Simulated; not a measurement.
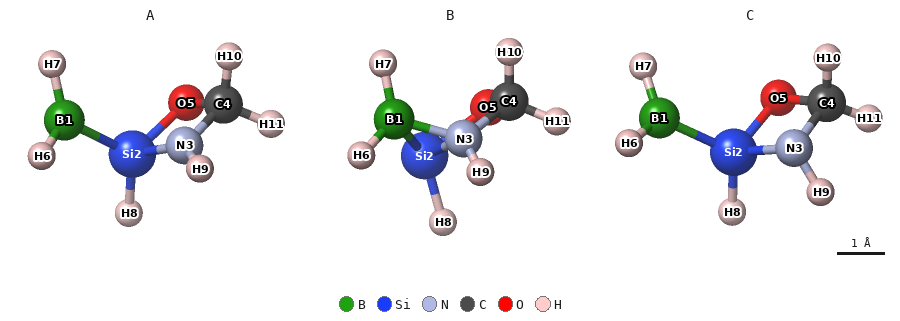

3 geometries from one relaxation of CH$_{6}$BNOSi (coarse preliminary run), in shuffled order. Style: ball-and-stick. Shown face on.

The start comes from a force field.

All numbers below come from an electronic-structure code, RKS PBE-D4/def2-SVP. (force threshold 0.03 eV/Å; at most 200 steps)

> Order the frames from highest to lowest energy.

C, A, B. They are steps 0, 15, 27, at +1.479 eV, +0.749 eV relative to the last. Over 25 accepted moves (27 points after the start) the energy falls by 1.479 eV. Largest force component: 5 eV/Å at the start, 0.029 eV/Å at the end. The line search rejected the trial steps at points 6, 11 of the run, counted from 0. The atom that moves furthest after the best rigid fit is H9 (1.11 Å). By element the largest moves are H 1.11 Å, B 0.81 Å, Si 0.80 Å, N 0.71 Å, O 0.44 Å, C 0.38 Å. Among the contacts that change: B1–N3 3.002 → 1.547 Å, Si2–N3 1.741 → 1.985 Å, B1–Si2 1.881 → 2.043 Å, C4–H11 1.033 → 1.116 Å. New bonds form: B1–N3 (3.00 → 1.55 Å). Bond angles that change, for instance: B1–Si2–N3 111.9° → 45.1°, Si2–N3–H9 107.0° → 124.7°, C4–N3–H9 105.7° → 118.3°.

A run of the calculation behind this (11 atoms in its input) took 31 s on 4 threads of Arm Neoverse V2. The host was shared, so the time is rough. The program was a development build.
